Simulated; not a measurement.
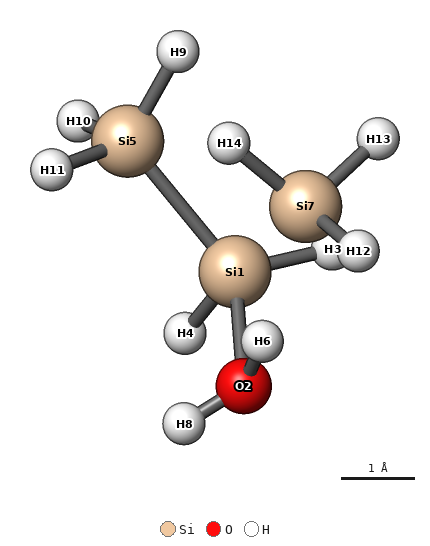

**Figure 1.** The structure as given in the input (ball-and-stick view, seen at a tilt; atoms are numbered from 1 in the order of the input). Bond lengths as drawn: H–O 0.99 to 1.08 Å, H–Si 1.50 to 1.53 Å, O–Si 1.92 Å and Si–Si 2.36 Å.

Run report: Si3H10O, molecular dynamics (part 1 of 3)

Si3H10O, computed with RKS PBE/def2-SVP.

It belongs to a series of runs on one base structure; here: dynamics from the highest image of the converged band. Figures and captions count atoms from 1; the log counts them from 0 in places.

Input
```yaml
crystal:
  periodic: [false, false, false]
  atoms:
    - { symbol: Si, position_ang: [-0.94169, -0.620872, 0.48899] }
    - { symbol: O, position_ang: [-0.211558, -2.111981, -0.46675] }
    - { symbol: H, position_ang: [-2.22175, -0.197633, -0.164638] }
    - { symbol: H, position_ang: [-1.35012, -1.613687, 1.573368] }
    - { symbol: Si, position_ang: [0.216578, 1.028619, 1.713985] }
    - { symbol: H, position_ang: [0.302454, -1.413086, -1.112957] }
    - { symbol: Si, position_ang: [0.462775, 0.551139, -1.741482] }
    - { symbol: H, position_ang: [0.382748, -2.712582, 0.042207] }
    - { symbol: H, position_ang: [0.173103, 2.368992, 1.03734] }
    - { symbol: H, position_ang: [-0.377055, 1.144232, 3.097652] }
    - { symbol: H, position_ang: [1.649114, 0.584469, 1.857131] }
    - { symbol: H, position_ang: [0.92322, 0.094814, -3.118507] }
    - { symbol: H, position_ang: [-0.637912, 1.552726, -2.01388] }
    - { symbol: H, position_ang: [1.630093, 1.344848, -1.19246] }
basis:
  gaussian: { orbitals: def2-SVP }
hamiltonian:
  xc: pbe
md:
  timestep: 0.5
  n_steps: 200
  ensemble: nve
  temperature: 100.0
  initial_velocities: maxwell_boltzmann
  seed: 7326
```

Run on 2 threads of AMD EPYC (Zen 4), 24 GiB of memory available, shared host.

Launched with:
```bash
dft run input.yaml --threads 2 --pin off --max-ram 3072MiB --backend cpu --events-out ev --progress --plain --runs-dir out
```

Output
```
Engine: dft, x86_64-unknown-linux-gnu
Functional definition: PBE
  parameter kappa = 0.804
  parameter beta = 0.06672455060314922
  exchange = pbe_x(kappa = kappa, mu = beta*pi^2/3)
  correlation = pbe_c(beta = beta)
1311 factors; their error is unknown
mean field evaluation 1: about -25812.5406 eV, gradient 4.4e1 eV
mean field evaluation 2: about -25802.8230 eV, gradient 8.6e1 eV
mean field evaluation 4: about -25816.7015 eV, gradient 3.8e0 eV
mean field evaluation 8: about -25816.7599 eV, gradient 9.0e-2 eV
mean field evaluation 16: about -25816.6563 eV, gradient 5.7e-5 eV
mean field -25816.65628115 eV, -948.7446191743 hartree, gradient 5.7e-5 eV, S^2 0.000000; 0 other end points of the search recorded, 0 dependent functions left out
the calculation of the forces begins
reference -25816.65632398 eV, -948.7446207480 hartree; 30, 30 occupied and 88, 88 virtual orbitals, 1311 factors
md step     0: t =     0.00 fs  T =   100.0 K  F+E_penalty+E_count = -25816.65628115 eV  E_kin = 0.155112 eV  conserved = -25816.50116916 eV  (26 SCF iters)
these checks for a lower state are left out or cut short: starts, cluster_reference, orbital_swaps, neighbouring_geometries, increment
1311 factors; their error is unknown
mean field -25816.65428199 eV, -948.7445457062 hartree, gradient 9.2e-6 eV, S^2 0.000000; 0 other end points of the search recorded, 0 dependent functions left out
the calculation of the forces begins
reference -25816.65432487 eV, -948.7445472822 hartree; 30, 30 occupied and 88, 88 virtual orbitals, 1311 factors
md step     1: t =     0.50 fs  T =    98.7 K  F+E_penalty+E_count = -25816.65428199 eV  E_kin = 0.153140 eV  conserved = -25816.50114158 eV  (31 SCF iters)
[... from here on the SCF iterations and repeated set-up lines of each step are left out, up to the last step ...]
md step     2: t =     1.00 fs  T =    95.1 K  F+E_penalty+E_count = -25816.64861631 eV  E_kin = 0.147536 eV  conserved = -25816.50108076 eV  (31 SCF iters)
md step     3: t =     1.50 fs  T =    89.8 K  F+E_penalty+E_count = -25816.64021732 eV  E_kin = 0.139214 eV  conserved = -25816.50100323 eV  (31 SCF iters)
md step     4: t =     2.00 fs  T =    83.4 K  F+E_penalty+E_count = -25816.63029316 eV  E_kin = 0.129367 eV  conserved = -25816.50092639 eV  (31 SCF iters)
md step     5: t =     2.50 fs  T =    76.8 K  F+E_penalty+E_count = -25816.62005189 eV  E_kin = 0.119188 eV  conserved = -25816.50086436 eV  (30 SCF iters)
md step     6: t =     3.00 fs  T =    70.7 K  F+E_penalty+E_count = -25816.61047474 eV  E_kin = 0.109650 eV  conserved = -25816.50082500 eV  (31 SCF iters)
md step     7: t =     3.50 fs  T =    65.4 K  F+E_penalty+E_count = -25816.60218648 eV  E_kin = 0.101376 eV  conserved = -25816.50081003 eV  (23 SCF iters)
md step     8: t =     4.00 fs  T =    61.0 K  F+E_penalty+E_count = -25816.59543548 eV  E_kin = 0.094622 eV  conserved = -25816.50081362 eV  (23 SCF iters)
md step     9: t =     4.50 fs  T =    57.6 K  F+E_penalty+E_count = -25816.59017827 eV  E_kin = 0.089352 eV  conserved = -25816.50082673 eV  (23 SCF iters)
md step    10: t =     5.00 fs  T =    55.0 K  F+E_penalty+E_count = -25816.58622038 eV  E_kin = 0.085380 eV  conserved = -25816.50084068 eV  (31 SCF iters)
md step    11: t =     5.50 fs  T =    53.2 K  F+E_penalty+E_count = -25816.58335248 eV  E_kin = 0.082501 eV  conserved = -25816.50085169 eV  (31 SCF iters)
md step    12: t =     6.00 fs  T =    51.9 K  F+E_penalty+E_count = -25816.58141228 eV  E_kin = 0.080552 eV  conserved = -25816.50086039 eV  (31 SCF iters)
md step    13: t =     6.50 fs  T =    51.2 K  F+E_penalty+E_count = -25816.58025101 eV  E_kin = 0.079375 eV  conserved = -25816.50087645 eV  (31 SCF iters)
md step    14: t =     7.00 fs  T =    50.7 K  F+E_penalty+E_count = -25816.57961155 eV  E_kin = 0.078706 eV  conserved = -25816.50090602 eV  (31 SCF iters)
md step    15: t =     7.50 fs  T =    50.3 K  F+E_penalty+E_count = -25816.57903060 eV  E_kin = 0.078082 eV  conserved = -25816.50094853 eV  (31 SCF iters)
md step    16: t =     8.00 fs  T =    49.6 K  F+E_penalty+E_count = -25816.57785174 eV  E_kin = 0.076858 eV  conserved = -25816.50099365 eV  (31 SCF iters)
md step    17: t =     8.50 fs  T =    47.9 K  F+E_penalty+E_count = -25816.57539143 eV  E_kin = 0.074369 eV  conserved = -25816.50102279 eV  (28 SCF iters)
md step    18: t =     9.00 fs  T =    45.3 K  F+E_penalty+E_count = -25816.57121050 eV  E_kin = 0.070189 eV  conserved = -25816.50102134 eV  (31 SCF iters)
md step    19: t =     9.50 fs  T =    41.5 K  F+E_penalty+E_count = -25816.56535341 eV  E_kin = 0.064371 eV  conserved = -25816.50098208 eV  (31 SCF iters)
md step    20: t =    10.00 fs  T =    37.1 K  F+E_penalty+E_count = -25816.55845154 eV  E_kin = 0.057541 eV  conserved = -25816.50091049 eV  (31 SCF iters)
md step    21: t =    10.50 fs  T =    32.8 K  F+E_penalty+E_count = -25816.55163266 eV  E_kin = 0.050809 eV  conserved = -25816.50082403 eV  (30 SCF iters)
md step    22: t =    11.00 fs  T =    29.3 K  F+E_penalty+E_count = -25816.54626086 eV  E_kin = 0.045517 eV  conserved = -25816.50074385 eV  (23 SCF iters)
md step    23: t =    11.50 fs  T =    27.7 K  F+E_penalty+E_count = -25816.54359857 eV  E_kin = 0.042909 eV  conserved = -25816.50068947 eV  (23 SCF iters)
md step    24: t =    12.00 fs  T =    28.2 K  F+E_penalty+E_count = -25816.54448966 eV  E_kin = 0.043813 eV  conserved = -25816.50067626 eV  (22 SCF iters)
md step    25: t =    12.50 fs  T =    31.2 K  F+E_penalty+E_count = -25816.54914096 eV  E_kin = 0.048434 eV  conserved = -25816.50070658 eV  (22 SCF iters)
md step    26: t =    13.00 fs  T =    36.3 K  F+E_penalty+E_count = -25816.55707603 eV  E_kin = 0.056303 eV  conserved = -25816.50077300 eV  (23 SCF iters)
md step    27: t =    13.50 fs  T =    42.8 K  F+E_penalty+E_count = -25816.56725778 eV  E_kin = 0.066400 eV  conserved = -25816.50085770 eV  (31 SCF iters)
md step    28: t =    14.00 fs  T =    49.9 K  F+E_penalty+E_count = -25816.57835638 eV  E_kin = 0.077416 eV  conserved = -25816.50094018 eV  (31 SCF iters)
md step    29: t =    14.50 fs  T =    56.8 K  F+E_penalty+E_count = -25816.58907333 eV  E_kin = 0.088070 eV  conserved = -25816.50100287 eV  (31 SCF iters)
md step    30: t =    15.00 fs  T =    62.8 K  F+E_penalty+E_count = -25816.59841956 eV  E_kin = 0.097384 eV  conserved = -25816.50103569 eV  (31 SCF iters)
md step    31: t =    15.50 fs  T =    67.6 K  F+E_penalty+E_count = -25816.60586014 eV  E_kin = 0.104818 eV  conserved = -25816.50104235 eV  (31 SCF iters)
md step    32: t =    16.00 fs  T =    71.1 K  F+E_penalty+E_count = -25816.61127478 eV  E_kin = 0.110243 eV  conserved = -25816.50103177 eV  (31 SCF iters)
md step    33: t =    16.50 fs  T =    73.4 K  F+E_penalty+E_count = -25816.61480200 eV  E_kin = 0.113785 eV  conserved = -25816.50101665 eV  (31 SCF iters)
md step    34: t =    17.00 fs  T =    74.6 K  F+E_penalty+E_count = -25816.61665632 eV  E_kin = 0.115653 eV  conserved = -25816.50100303 eV  (31 SCF iters)
md step    35: t =    17.50 fs  T =    74.8 K  F+E_penalty+E_count = -25816.61703944 eV  E_kin = 0.116051 eV  conserved = -25816.50098812 eV  (31 SCF iters)
md step    36: t =    18.00 fs  T =    74.3 K  F+E_penalty+E_count = -25816.61617792 eV  E_kin = 0.115213 eV  conserved = -25816.50096505 eV  (31 SCF iters)
md step    37: t =    18.50 fs  T =    73.2 K  F+E_penalty+E_count = -25816.61443009 eV  E_kin = 0.113502 eV  conserved = -25816.50092788 eV  (28 SCF iters)
md step    38: t =    19.00 fs  T =    71.9 K  F+E_penalty+E_count = -25816.61237040 eV  E_kin = 0.111492 eV  conserved = -25816.50087825 eV  (31 SCF iters)
md step    39: t =    19.50 fs  T =    70.9 K  F+E_penalty+E_count = -25816.61077076 eV  E_kin = 0.109947 eV  conserved = -25816.50082389 eV  (31 SCF iters)
md step    40: t =    20.00 fs  T =    70.7 K  F+E_penalty+E_count = -25816.61047592 eV  E_kin = 0.109699 eV  conserved = -25816.50077697 eV  (31 SCF iters)
md step    41: t =    20.50 fs  T =    71.9 K  F+E_penalty+E_count = -25816.61221395 eV  E_kin = 0.111465 eV  conserved = -25816.50074919 eV  (31 SCF iters)
md step    42: t =    21.00 fs  T =    74.6 K  F+E_penalty+E_count = -25816.61641353 eV  E_kin = 0.115666 eV  conserved = -25816.50074756 eV  (31 SCF iters)
md step    43: t =    21.50 fs  T =    78.9 K  F+E_penalty+E_count = -25816.62309183 eV  E_kin = 0.122320 eV  conserved = -25816.50077211 eV  (31 SCF iters)
md step    44: t =    22.00 fs  T =    84.5 K  F+E_penalty+E_count = -25816.63185217 eV  E_kin = 0.131037 eV  conserved = -25816.50081551 eV  (31 SCF iters)
md step    45: t =    22.50 fs  T =    91.0 K  F+E_penalty+E_count = -25816.64200358 eV  E_kin = 0.141140 eV  conserved = -25816.50086392 eV  (31 SCF iters)
md step    46: t =    23.00 fs  T =    97.9 K  F+E_penalty+E_count = -25816.65278496 eV  E_kin = 0.151886 eV  conserved = -25816.50089917 eV  (31 SCF iters)
md step    47: t =    23.50 fs  T =   104.9 K  F+E_penalty+E_count = -25816.66365013 eV  E_kin = 0.162746 eV  conserved = -25816.50090440 eV  (30 SCF iters)
md step    48: t =    24.00 fs  T =   112.0 K  F+E_penalty+E_count = -25816.67453582 eV  E_kin = 0.173668 eV  conserved = -25816.50086821 eV  (30 SCF iters)
md step    49: t =    24.50 fs  T =   119.4 K  F+E_penalty+E_count = -25816.68603331 eV  E_kin = 0.185242 eV  conserved = -25816.50079084 eV  (30 SCF iters)
md step    50: t =    25.00 fs  T =   128.1 K  F+E_penalty+E_count = -25816.69939068 eV  E_kin = 0.198707 eV  conserved = -25816.50068326 eV  (30 SCF iters)
md step    51: t =    25.50 fs  T =   139.1 K  F+E_penalty+E_count = -25816.71634231 eV  E_kin = 0.215778 eV  conserved = -25816.50056394 eV  (29 SCF iters)
md step    52: t =    26.00 fs  T =   153.7 K  F+E_penalty+E_count = -25816.73882377 eV  E_kin = 0.238370 eV  conserved = -25816.50045411 eV  (29 SCF iters)
md step    53: t =    26.50 fs  T =   173.0 K  F+E_penalty+E_count = -25816.76866306 eV  E_kin = 0.268290 eV  conserved = -25816.50037265 eV  (29 SCF iters)
md step    54: t =    27.00 fs  T =   197.9 K  F+E_penalty+E_count = -25816.80731056 eV  E_kin = 0.306973 eV  conserved = -25816.50033786 eV  (29 SCF iters)
md step    55: t =    27.50 fs  T =   229.0 K  F+E_penalty+E_count = -25816.85558037 eV  E_kin = 0.355205 eV  conserved = -25816.50037555 eV  (29 SCF iters)
md step    56: t =    28.00 fs  T =   266.1 K  F+E_penalty+E_count = -25816.91329557 eV  E_kin = 0.412769 eV  conserved = -25816.50052627 eV  (29 SCF iters)
md step    57: t =    28.50 fs  T =   308.1 K  F+E_penalty+E_count = -25816.97873395 eV  E_kin = 0.477890 eV  conserved = -25816.50084424 eV  (29 SCF iters)
md step    58: t =    29.00 fs  T =   352.3 K  F+E_penalty+E_count = -25817.04788677 eV  E_kin = 0.546502 eV  conserved = -25816.50138504 eV  (28 SCF iters)
md step    59: t =    29.50 fs  T =   394.3 K  F+E_penalty+E_count = -25817.11373951 eV  E_kin = 0.611565 eV  conserved = -25816.50217443 eV  (28 SCF iters)
md step    60: t =    30.00 fs  T =   427.4 K  F+E_penalty+E_count = -25817.16604545 eV  E_kin = 0.662888 eV  conserved = -25816.50315706 eV  (28 SCF iters)
md step    61: t =    30.50 fs  T =   443.7 K  F+E_penalty+E_count = -25817.19235810 eV  E_kin = 0.688230 eV  conserved = -25816.50412826 eV  (28 SCF iters)
md step    62: t =    31.00 fs  T =   436.2 K  F+E_penalty+E_count = -25817.18124381 eV  E_kin = 0.676537 eV  conserved = -25816.50470677 eV  (28 SCF iters)
md step    63: t =    31.50 fs  T =   402.0 K  F+E_penalty+E_count = -25817.12798811 eV  E_kin = 0.623578 eV  conserved = -25816.50440996 eV  (28 SCF iters)
md step    64: t =    32.00 fs  T =   347.1 K  F+E_penalty+E_count = -25817.04138823 eV  E_kin = 0.538447 eV  conserved = -25816.50294122 eV  (28 SCF iters)
md step    65: t =    32.50 fs  T =   288.0 K  F+E_penalty+E_count = -25816.94729002 eV  E_kin = 0.446674 eV  conserved = -25816.50061557 eV  (28 SCF iters)
md step    66: t =    33.00 fs  T =   247.9 K  F+E_penalty+E_count = -25816.88302383 eV  E_kin = 0.384524 eV  conserved = -25816.49849983 eV  (28 SCF iters)
md step    67: t =    33.50 fs  T =   247.2 K  F+E_penalty+E_count = -25816.88128891 eV  E_kin = 0.383436 eV  conserved = -25816.49785275 eV  (28 SCF iters)
md step    68: t =    34.00 fs  T =   291.9 K  F+E_penalty+E_count = -25816.95192520 eV  E_kin = 0.452808 eV  conserved = -25816.49911695 eV  (28 SCF iters)
md step    69: t =    34.50 fs  T =   370.1 K  F+E_penalty+E_count = -25817.07561938 eV  E_kin = 0.574097 eV  conserved = -25816.50152235 eV  (28 SCF iters)
md step    70: t =    35.00 fs  T =   458.5 K  F+E_penalty+E_count = -25817.21494471 eV  E_kin = 0.711161 eV  conserved = -25816.50378335 eV  (28 SCF iters)
md step    71: t =    35.50 fs  T =   533.9 K  F+E_penalty+E_count = -25817.33325334 eV  E_kin = 0.828214 eV  conserved = -25816.50503895 eV  (28 SCF iters)
md step    72: t =    36.00 fs  T =   582.1 K  F+E_penalty+E_count = -25817.40805585 eV  E_kin = 0.902885 eV  conserved = -25816.50517070 eV  (28 SCF iters)
md step    73: t =    36.50 fs  T =   599.1 K  F+E_penalty+E_count = -25817.43377914 eV  E_kin = 0.929250 eV  conserved = -25816.50452883 eV  (28 SCF iters)
md step    74: t =    37.00 fs  T =   589.1 K  F+E_penalty+E_count = -25817.41727916 eV  E_kin = 0.913732 eV  conserved = -25816.50354701 eV  (28 SCF iters)
md step    75: t =    37.50 fs  T =   560.3 K  F+E_penalty+E_count = -25817.37155981 eV  E_kin = 0.869020 eV  conserved = -25816.50254030 eV  (28 SCF iters)
md step    76: t =    38.00 fs  T =   521.7 K  F+E_penalty+E_count = -25817.31088299 eV  E_kin = 0.809206 eV  conserved = -25816.50167687 eV  (28 SCF iters)
md step    77: t =    38.50 fs  T =   481.6 K  F+E_penalty+E_count = -25817.24797593 eV  E_kin = 0.746963 eV  conserved = -25816.50101293 eV  (27 SCF iters)
md step    78: t =    39.00 fs  T =   446.4 K  F+E_penalty+E_count = -25817.19291057 eV  E_kin = 0.692364 eV  conserved = -25816.50054641 eV  (28 SCF iters)
md step    79: t =    39.50 fs  T =   420.8 K  F+E_penalty+E_count = -25817.15294109 eV  E_kin = 0.652693 eV  conserved = -25816.50024855 eV  (28 SCF iters)
md step    80: t =    40.00 fs  T =   407.9 K  F+E_penalty+E_count = -25817.13278978 eV  E_kin = 0.632702 eV  conserved = -25816.50008810 eV  (28 SCF iters)
md step    81: t =    40.50 fs  T =   409.4 K  F+E_penalty+E_count = -25817.13505784 eV  E_kin = 0.635021 eV  conserved = -25816.50003664 eV  (28 SCF iters)
md step    82: t =    41.00 fs  T =   425.8 K  F+E_penalty+E_count = -25817.16061058 eV  E_kin = 0.660534 eV  conserved = -25816.50007640 eV  (29 SCF iters)
md step    83: t =    41.50 fs  T =   456.9 K  F+E_penalty+E_count = -25817.20883447 eV  E_kin = 0.708630 eV  conserved = -25816.50020459 eV  (28 SCF iters)
md step    84: t =    42.00 fs  T =   501.1 K  F+E_penalty+E_count = -25817.27770311 eV  E_kin = 0.777271 eV  conserved = -25816.50043174 eV  (28 SCF iters)
md step    85: t =    42.50 fs  T =   556.3 K  F+E_penalty+E_count = -25817.36363400 eV  E_kin = 0.862849 eV  conserved = -25816.50078471 eV  (28 SCF iters)
md step    86: t =    43.00 fs  T =   618.8 K  F+E_penalty+E_count = -25817.46114333 eV  E_kin = 0.959850 eV  conserved = -25816.50129383 eV  (27 SCF iters)
md step    87: t =    43.50 fs  T =   683.7 K  F+E_penalty+E_count = -25817.56244879 eV  E_kin = 1.060471 eV  conserved = -25816.50197750 eV  (27 SCF iters)
md step    88: t =    44.00 fs  T =   744.3 K  F+E_penalty+E_count = -25817.65729192 eV  E_kin = 1.154479 eV  conserved = -25816.50281333 eV  (27 SCF iters)
md step    89: t =    44.50 fs  T =   792.8 K  F+E_penalty+E_count = -25817.73342736 eV  E_kin = 1.229730 eV  conserved = -25816.50369779 eV  (28 SCF iters)
md step    90: t =    45.00 fs  T =   821.3 K  F+E_penalty+E_count = -25817.77835443 eV  E_kin = 1.273943 eV  conserved = -25816.50441174 eV  (29 SCF iters)
md step    91: t =    45.50 fs  T =   824.0 K  F+E_penalty+E_count = -25817.78273166 eV  E_kin = 1.278100 eV  conserved = -25816.50463117 eV  (29 SCF iters)
md step    92: t =    46.00 fs  T =   800.2 K  F+E_penalty+E_count = -25817.74519541 eV  E_kin = 1.241161 eV  conserved = -25816.50403463 eV  (29 SCF iters)
md step    93: t =    46.50 fs  T =   757.1 K  F+E_penalty+E_count = -25817.67682008 eV  E_kin = 1.174278 eV  conserved = -25816.50254165 eV  (29 SCF iters)
md step    94: t =    47.00 fs  T =   709.9 K  F+E_penalty+E_count = -25817.60174817 eV  E_kin = 1.101190 eV  conserved = -25816.50055807 eV  (29 SCF iters)
md step    95: t =    47.50 fs  T =   678.0 K  F+E_penalty+E_count = -25817.55067765 eV  E_kin = 1.051726 eV  conserved = -25816.49895132 eV  (29 SCF iters)
md step    96: t =    48.00 fs  T =   676.6 K  F+E_penalty+E_count = -25817.54797455 eV  E_kin = 1.049411 eV  conserved = -25816.49856361 eV  (28 SCF iters)
md step    97: t =    48.50 fs  T =   709.1 K  F+E_penalty+E_count = -25817.59950010 eV  E_kin = 1.099925 eV  conserved = -25816.49957518 eV  (26 SCF iters)
md step    98: t =    49.00 fs  T =   766.3 K  F+E_penalty+E_count = -25817.68997343 eV  E_kin = 1.188606 eV  conserved = -25816.50136783 eV  (28 SCF iters)
md step    99: t =    49.50 fs  T =   830.8 K  F+E_penalty+E_count = -25817.79176469 eV  E_kin = 1.288729 eV  conserved = -25816.50303584 eV  (28 SCF iters)
md step   100: t =    50.00 fs  T =   885.9 K  F+E_penalty+E_count = -25817.87813265 eV  E_kin = 1.374148 eV  conserved = -25816.50398508 eV  (29 SCF iters)
md step   101: t =    50.50 fs  T =   920.8 K  F+E_penalty+E_count = -25817.93240555 eV  E_kin = 1.428283 eV  conserved = -25816.50412281 eV  (29 SCF iters)
md step   102: t =    51.00 fs  T =   932.4 K  F+E_penalty+E_count = -25817.94999807 eV  E_kin = 1.446315 eV  conserved = -25816.50368319 eV  (29 SCF iters)
md step   103: t =    51.50 fs  T =   923.5 K  F+E_penalty+E_count = -25817.93544919 eV  E_kin = 1.432478 eV  conserved = -25816.50297118 eV  (29 SCF iters)
md step   104: t =    52.00 fs  T =   899.9 K  F+E_penalty+E_count = -25817.89803799 eV  E_kin = 1.395811 eV  conserved = -25816.50222676 eV  (28 SCF iters)
```

Time and hardware: the PBE/def2-SVP dynamics run behind this (14 atoms in its input) took 5.3 min on 2 threads of AMD EPYC 9B14 (Zen 4). The machine was shared, and the program was a development build.
